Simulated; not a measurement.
# Geometry relaxation, with input and output: AlSi$_{3}$H$_{10}$ClO$_{2}$ (part 1 of 2)

System: AlSi$_{3}$H$_{10}$ClO$_{2}$.
Method: RHF/6-31G*.

The input holds or restrains some coordinates. It belongs to a series of runs on one base structure; here: pulled along the bonds that form and break, towards end B. Figures and captions count atoms from 1; the log counts them from 0 in places.

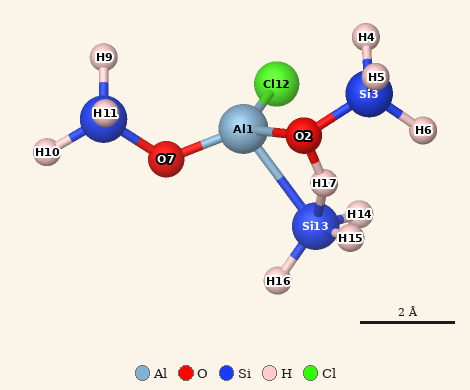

Figure 1. The starting structure (ball-and-stick view, seen at a tilt; atoms are numbered from 1 in the order of the input). Sticks mark near contacts.

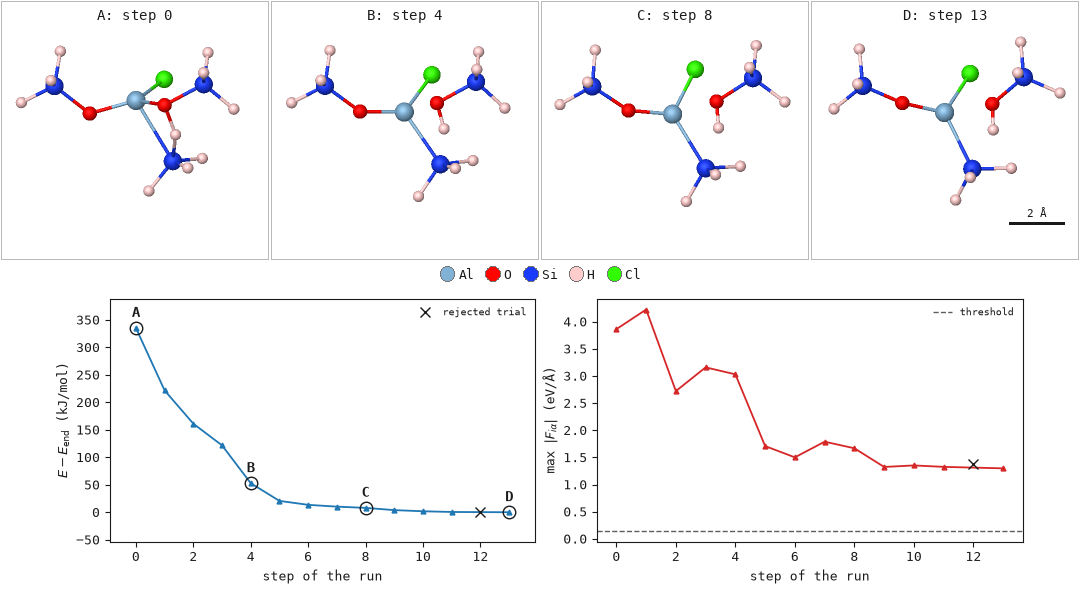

Figure 2. Frames of the restrained relaxation (ball-and-stick view, seen at a tilt) above the curves, on which the letters mark them (the first geometry is step 0 here and step 1 in the log).

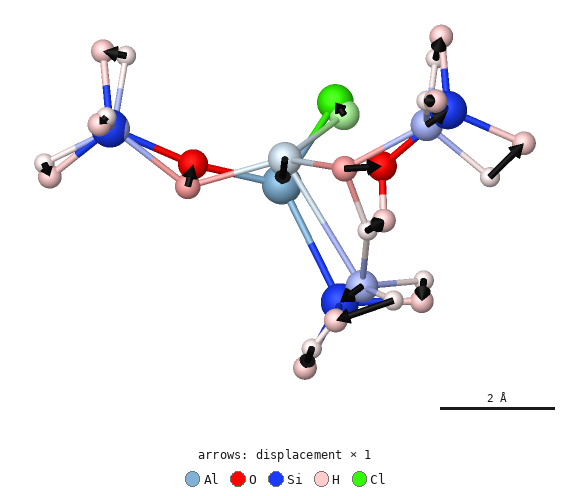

Figure 3. Start (faint) and end (solid) with the displacements as black arrows, at true length (ball-and-stick view, seen at a tilt). The two geometries are laid on each other by the best rigid fit. H15 moves most after the best rigid fit: 1.08 Å. By element the largest moves are H 1.08 Å, Al 0.81 Å, O 0.67 Å, Si 0.53 Å, Cl 0.28 Å. Among the contacts that change: Si13–H17 1.683 → 2.672 Å, Al1–O2 2.130 → 2.967 Å, O2–H17 1.268 → 0.971 Å, Al1–Si13 2.620 → 2.356 Å. New bonds form: O2–H17 (1.27 → 0.97 Å). Bonds break: Al1–O2 (2.13 → 2.97 Å), Si13–H17 (1.68 → 2.67 Å). Among the angles that change: Al1–O7–Si8 125.0° → 168.1°, Cl12–Al1–Si13 92.8° → 120.8°, Si3–O2–H17 101.9° → 119.3°. The energy falls by 335.2 kJ/mol in 13 geometry steps. The largest force component goes from 3.9 to 1.3 eV/Å. The line search rejected the trial step at point 12 (counted from 0) and went back. (Atoms are counted from 1 in the order of the input.)

These pictures come from the run below.

**The input**
```yaml
crystal:
  periodic: [false, false, false]
  atoms:
    - { symbol: Al, position_ang: [0.0, 0.0, 0.0] }
    - { symbol: O, position_ang: [0.0, 0.0, 2.13] }
    - { symbol: Si, position_ang: [-1.3147, -0.4067, 3.0936] }
    - { symbol: H, position_ang: [-2.239, -1.2403, 2.3304] }
    - { symbol: H, position_ang: [-0.8506, -1.1432, 4.2657] }
    - { symbol: H, position_ang: [-1.9987, 0.8095, 3.5233] }
    - { symbol: O, position_ang: [1.5415, 0.0, -0.89] }
    - { symbol: Si, position_ang: [2.3874, -1.376, -1.352] }
    - { symbol: H, position_ang: [1.4599, -2.3514, -1.9176] }
    - { symbol: H, position_ang: [3.3882, -1.0195, -2.3535] }
    - { symbol: H, position_ang: [3.0504, -1.9546, -0.187] }
    - { symbol: Cl, position_ang: [-1.9312, 0.0, -1.115] }
    - { symbol: Si, position_ang: [-0.3277, 2.4647, 0.8261] }
    - { symbol: H, position_ang: [-1.6846, 2.906, 0.5168] }
    - { symbol: H, position_ang: [-0.1132, 2.5276, 2.2689] }
    - { symbol: H, position_ang: [0.6318, 3.3357, 0.1537] }
    - { symbol: H, position_ang: [-0.1658, 1.2474, 1.9764] }
basis:
  gaussian: { orbitals: "6-31G*" }
hamiltonian:
  xc: hf
relax:
  f_tol: 0.15
  max_steps: 25
  restrain:
    - { distance: [0, 12], at: 2.32, k: 30.0 }
    - { distance: [16, 1], at: 1.01, k: 30.0 }
    - { distance: [0, 1], at: 2.98, k: 30.0 }
    - { distance: [16, 12], at: 2.66, k: 30.0 }
```

Command:
```bash
dft run input.yaml --threads 4 --pin off --max-ram 5120MiB --backend cpu --events-out ev --progress --plain --runs-dir out
```

**Output**
```
The last accepted step is kept in [file] (removed where the run ends without a failure and the disk answers)
Engine: dft, aarch64-unknown-linux-gnu
Functional definition: HF
  exchange = exact_x
  correlation = 0
1494 factors; integrals over basis functions are off by at most 7.2e-4 eV
mean field evaluation 1: about -46899.3364 eV, gradient 5.1e1 eV
mean field evaluation 2: about -46899.4588 eV, gradient 5.1e1 eV
mean field evaluation 4: about -46905.6956 eV, gradient 4.5e0 eV
mean field evaluation 8: about -46905.8139 eV, gradient 1.6e-1 eV
mean field -46905.81417563 eV, -1723.7568770516 hartree, gradient 1.9e-5 eV, S^2 0.000000; 0 other end points of the search recorded, 0 dependent functions left out
the calculation of the forces begins
reference -46905.81417563 eV, -1723.7568770516 hartree; 49, 49 occupied and 96, 96 virtual orbitals, 1494 factors
relax step   1: F+E_penalty+E_count = -46905.81417563 eV  Δ(F+E_penalty+E_count) = +0.000e0 eV  max|allowed force component| = 3.861e0 eV/Å  E_restraint = 27.51299850 eV  max|allowed force component, restraints' pulls added| = 3.268e1 eV/Å  Δτ_max = 0.0000 Å  (36 SCF iters, accepted)
  distance Al 0 - Si 12 = 2.6200 Å
  distance H 16 - O 1 = 1.2677 Å
  distance Al 0 - O 1 = 2.1300 Å
  distance H 16 - Si 12 = 1.6826 Å
these checks for a lower state are left out or cut short: starts, cluster_reference, orbital_swaps, neighbouring_geometries, increment
1494 factors; integrals over basis functions are off by at most 7.9e-4 eV
mean field evaluation 16: about -46906.9918 eV, gradient 3.9e-3 eV
mean field -46906.99184255 eV, -1723.8001555128 hartree, gradient 2.7e-5 eV, S^2 0.000000; 0 other end points of the search recorded, 0 dependent functions left out
[... from here on the field's lines of each further geometry are left out, up to the last ...]
relax step   2: F+E_penalty+E_count = -46906.99184255 eV  Δ(F+E_penalty+E_count) = -1.178e0 eV  max|allowed force component| = 4.223e0 eV/Å  E_restraint = 13.13583766 eV  max|allowed force component, restraints' pulls added| = 2.118e1 eV/Å  Δτ_max = 0.1948 Å  (34 SCF iters, accepted)
relax step   3: F+E_penalty+E_count = -46907.61871919 eV  Δ(F+E_penalty+E_count) = -6.269e-1 eV  max|allowed force component| = 2.720e0 eV/Å  E_restraint = 4.59563827 eV  max|allowed force component, restraints' pulls added| = 9.208e0 eV/Å  Δτ_max = 0.1947 Å  (32 SCF iters, accepted)
relax step   4: F+E_penalty+E_count = -46908.02719896 eV  Δ(F+E_penalty+E_count) = -4.085e-1 eV  max|allowed force component| = 3.158e0 eV/Å  E_restraint = 0.67330402 eV  max|allowed force component, restraints' pulls added| = 3.352e0 eV/Å  Δτ_max = 0.1947 Å  (32 SCF iters, accepted)
relax step   5: F+E_penalty+E_count = -46908.74105305 eV  Δ(F+E_penalty+E_count) = -7.139e-1 eV  max|allowed force component| = 3.029e0 eV/Å  E_restraint = 0.02069788 eV  max|allowed force component, restraints' pulls added| = 2.766e0 eV/Å  Δτ_max = 0.1956 Å  (31 SCF iters, accepted)
relax step   6: F+E_penalty+E_count = -46909.07391550 eV  Δ(F+E_penalty+E_count) = -3.329e-1 eV  max|allowed force component| = 1.708e0 eV/Å  E_restraint = 0.04299630 eV  max|allowed force component, restraints' pulls added| = 6.655e-1 eV/Å  Δτ_max = 0.1947 Å  (32 SCF iters, accepted)
relax step   7: F+E_penalty+E_count = -46909.14860512 eV  Δ(F+E_penalty+E_count) = -7.469e-2 eV  max|allowed force component| = 1.501e0 eV/Å  E_restraint = 0.04583288 eV  max|allowed force component, restraints' pulls added| = 2.040e-1 eV/Å  Δτ_max = 0.1763 Å  (32 SCF iters, accepted)
relax step   8: F+E_penalty+E_count = -46909.18228815 eV  Δ(F+E_penalty+E_count) = -3.368e-2 eV  max|allowed force component| = 1.789e0 eV/Å  E_restraint = 0.05104673 eV  max|allowed force component, restraints' pulls added| = 6.830e-1 eV/Å  Δτ_max = 0.1725 Å  (32 SCF iters, accepted)
relax step   9: F+E_penalty+E_count = -46909.20601243 eV  Δ(F+E_penalty+E_count) = -2.372e-2 eV  max|allowed force component| = 1.667e0 eV/Å  E_restraint = 0.04817650 eV  max|allowed force component, restraints' pulls added| = 3.981e-1 eV/Å  Δτ_max = 0.1207 Å  (32 SCF iters, accepted)
relax step  10: F+E_penalty+E_count = -46909.24782877 eV  Δ(F+E_penalty+E_count) = -4.182e-2 eV  max|allowed force component| = 1.324e0 eV/Å  E_restraint = 0.04815609 eV  max|allowed force component, restraints' pulls added| = 1.708e-1 eV/Å  Δτ_max = 0.2000 Å  (32 SCF iters, accepted)
relax step  11: F+E_penalty+E_count = -46909.26969174 eV  Δ(F+E_penalty+E_count) = -2.186e-2 eV  max|allowed force component| = 1.352e0 eV/Å  E_restraint = 0.04568320 eV  max|allowed force component, restraints' pulls added| = 2.527e-1 eV/Å  Δτ_max = 0.2000 Å  (31 SCF iters, accepted)
relax step  12: F+E_penalty+E_count = -46909.28296002 eV  Δ(F+E_penalty+E_count) = -1.327e-2 eV  max|allowed force component| = 1.325e0 eV/Å  E_restraint = 0.04574349 eV  max|allowed force component, restraints' pulls added| = 9.941e-2 eV/Å  Δτ_max = 0.1457 Å  (32 SCF iters, accepted)
relax step  13: F+E_penalty+E_count = -46909.28530799 eV  Δ(F+E_penalty+E_count) = -2.348e-3 eV  max|allowed force component| = 1.387e0 eV/Å  E_restraint = 0.04940611 eV  max|allowed force component, restraints' pulls added| = 1.920e-1 eV/Å  Δτ_max = 0.1559 Å  (32 SCF iters, rejected (line search))
the calculation of the forces begins
reference -46909.28796821 eV, -1723.8845365745 hartree; 49, 49 occupied and 96, 96 virtual orbitals, 1494 factors
relax step  14: F+E_penalty+E_count = -46909.28796821 eV  Δ(F+E_penalty+E_count) = -5.008e-3 eV  max|allowed force component| = 1.298e0 eV/Å  E_restraint = 0.04635770 eV  max|allowed force component, restraints' pulls added| = 9.151e-2 eV/Å  Δτ_max = 0.0760 Å  (33 SCF iters, accepted)
  distance Al 0 - Si 12 = 2.3558 Å
  distance H 16 - O 1 = 0.9715 Å
  distance Al 0 - O 1 = 2.9665 Å
  distance H 16 - Si 12 = 2.6718 Å
1494 factors; integrals over basis functions are off by at most 6.2e-4 eV
mean field -46909.28796821 eV, -1723.8845365745 hartree, gradient 2.0e-5 eV, S^2 0.000000; 1 other end points of the search recorded, 0 dependent functions left out
the calculation of the forces begins
reference -46909.28796821 eV, -1723.8845365745 hartree; 49, 49 occupied and 96, 96 virtual orbitals, 1494 factors
Total energy: -46909.28796821 eV, -1723.8845365745 hartree
Atom 0 at    -0.098378     0.559897    -0.570580 Å, force    -0.082883    -1.068956    -0.126889 eV/Å
Atom 1 at    -0.610719     0.175470     2.325962 Å, force     0.529893     1.099550    -0.111549 eV/Å
Atom 2 at    -1.626489    -0.587424     3.402171 Å, force    -0.018517     0.017030     0.023366 eV/Å
Atom 3 at    -2.291664    -1.663139     2.658992 Å, force     0.017738     0.013368     0.003824 eV/Å
Atom 4 at    -0.858956    -1.144911     4.529069 Å, force     0.005737    -0.001658     0.006665 eV/Å
Atom 5 at    -2.612761     0.371952     3.933153 Å, force     0.008761    -0.014713    -0.017397 eV/Å
Atom 6 at     1.296100    -0.320276    -0.922722 Å, force    -0.061582     0.036808     0.010160 eV/Å
Atom 7 at     2.426399    -1.391413    -1.401261 Å, force    -0.023761     0.037968    -0.006019 eV/Å
Atom 8 at     1.801148    -2.557486    -2.052706 Å, force     0.009190    -0.012820     0.002700 eV/Å
Atom 9 at     3.348103    -0.752417    -2.361446 Å, force    -0.004214    -0.010977     0.007789 eV/Å
Atom 10 at     3.206093    -1.856688    -0.238866 Å, force     0.004359    -0.011474     0.005197 eV/Å
Atom 11 at    -1.936218    -0.229140    -1.281924 Å, force     0.052807     0.024551     0.002939 eV/Å
Atom 12 at    -0.014467     2.675030     0.463420 Å, force     0.059556     1.274741     0.245223 eV/Å
Atom 13 at    -1.364565     3.132720     0.875670 Å, force     0.077135    -0.034184    -0.013070 eV/Å
Atom 14 at     0.804158     2.602627     1.706975 Å, force    -0.043937    -0.011791    -0.062622 eV/Å
Atom 15 at     0.592694     3.748505    -0.358781 Å, force    -0.027222    -0.039693     0.007765 eV/Å
Atom 16 at    -0.226779     1.035890     2.562673 Å, force    -0.503061    -1.297750     0.021920 eV/Å
Dipole moment:     0.188400     0.220293     0.498422 e Å
```

**Trajectory as extended XYZ (Å, eV, eV/Å), 14 frames, from step=1 to step=14**
```
17
Properties=species:S:1:pos:R:3:forces:R:3 step=1 energy=-46905.81418
Al    0.0000    0.0000    0.0000    0.3148   3.5755   0.2075
O     0.0000    0.0000    2.1300   -1.2279   1.2463  -1.2191
Si   -1.3147   -0.4067    3.0936    0.3066  -0.7146   0.2764
H    -2.2390   -1.2403    2.3304   -0.1426  -0.1351  -0.1443
H    -0.8506   -1.1432    4.2657    0.0603  -0.0895   0.1892
H    -1.9987    0.8095    3.5233   -0.0309   0.2858  -0.0147
O     1.5415    0.0000   -0.8900   -1.2972  -2.3152   1.0177
Si    2.3874   -1.3760   -1.3520   -0.3342   1.6395   0.0799
H     1.4599   -2.3514   -1.9176   -0.2135  -0.3468  -0.0783
H     3.3882   -1.0195   -2.3535    0.1723   0.0039  -0.1610
H     3.0504   -1.9546   -0.1870    0.1311  -0.2502   0.2566
Cl   -1.9312    0.0000   -1.1150    1.0657  -1.0360   0.6238
Si   -0.3277    2.4647    0.8261   -0.1632   0.8090  -3.4281
H    -1.6846    2.9060    0.5168   -0.3208   0.3152   0.3831
H    -0.1132    2.5276    2.2689   -0.0370   0.4551   1.0656
H     0.6318    3.3357    0.1537    0.3313   0.4183   0.3066
H    -0.1658    1.2474    1.9764    1.3854  -3.8612   0.6392
17
Properties=species:S:1:pos:R:3:forces:R:3 step=2 energy=-46906.99184
Al   -0.0133    0.0999   -0.1131    0.4046   3.3922   0.0735
O     0.0081    0.0085    2.2570   -0.4905   3.3315  -2.2389
Si   -1.3296   -0.4171    3.1116   -0.4897  -0.6263   1.1034
H    -2.2404   -1.2422    2.3280   -0.1206  -0.1651  -0.2270
H    -0.8509   -1.1457    4.2705   -0.0805  -0.3054   0.4067
H    -1.9999    0.8119    3.5240   -0.1900   0.1998   0.0459
O     1.5429   -0.0113   -0.8898   -0.9363  -1.9236   0.5660
Si    2.3868   -1.3708   -1.3523   -0.1679   1.0879   0.0791
H     1.4586   -2.3538   -1.9179   -0.1430  -0.2501  -0.0572
H     3.3897   -1.0192   -2.3549    0.1493   0.0260  -0.1491
H     3.0511   -1.9565   -0.1854    0.0924  -0.1799   0.1655
Cl   -1.9295   -0.0090   -1.1158    0.4330  -1.1274   0.1474
Si   -0.3342    2.5123    0.6978    0.1605  -1.7036   0.5296
H    -1.6957    2.9135    0.5156   -0.8449   0.6640  -0.0780
H    -0.1173    2.5305    2.2505   -0.1833   0.3423  -0.9409
H     0.6444    3.3509    0.1468    1.0027   1.4604  -0.5086
H    -0.1372    1.0973    2.0972    1.4041  -4.2226   1.0827
17
Properties=species:S:1:pos:R:3:forces:R:3 step=3 energy=-46907.61872
Al   -0.0230    0.2128   -0.2400    0.4473   2.5184   0.1542
O     0.0154    0.0257    2.3710    0.5912  -0.1767  -1.8728
Si   -1.3425   -0.4242    3.1314   -0.9806  -0.7256   1.4436
H    -2.2409   -1.2440    2.3248   -0.0653  -0.1420  -0.2415
H    -0.8537   -1.1516    4.2778   -0.2332  -0.4811   0.6007
H    -2.0043    0.8137    3.5254   -0.3333   0.1582   0.1066
O     1.5396   -0.0278   -0.8895   -0.6164  -1.3392   0.2036
Si    2.3865   -1.3662   -1.3517    0.0069   0.4450   0.0447
H     1.4578   -2.3560   -1.9183   -0.0666  -0.1593  -0.0429
H     3.3913   -1.0186   -2.3564    0.1155   0.0593  -0.1255
H     3.0519   -1.9581   -0.1840    0.0660  -0.1087   0.0907
Cl   -1.9315   -0.0244   -1.1199   -0.1038  -1.1198  -0.2217
Si   -0.3377    2.5258    0.5949    0.1161  -1.8956   2.7204
H    -1.7072    2.9233    0.5112   -0.8809   0.7034  -0.3533
H    -0.1202    2.5339    2.2247   -0.2102   0.3245  -1.9125
H     0.6585    3.3745    0.1361    1.1974   1.7577  -0.8188
H    -0.1063    0.9605    2.2322    0.9499   0.1817   0.2242
```

Timing: the run behind this (17 atoms in its input) took 31 s (wall time) on 4 threads of Arm Neoverse V2, with a peak memory of 0.47 GiB. The host was shared, so the time is rough. The program was a development build.
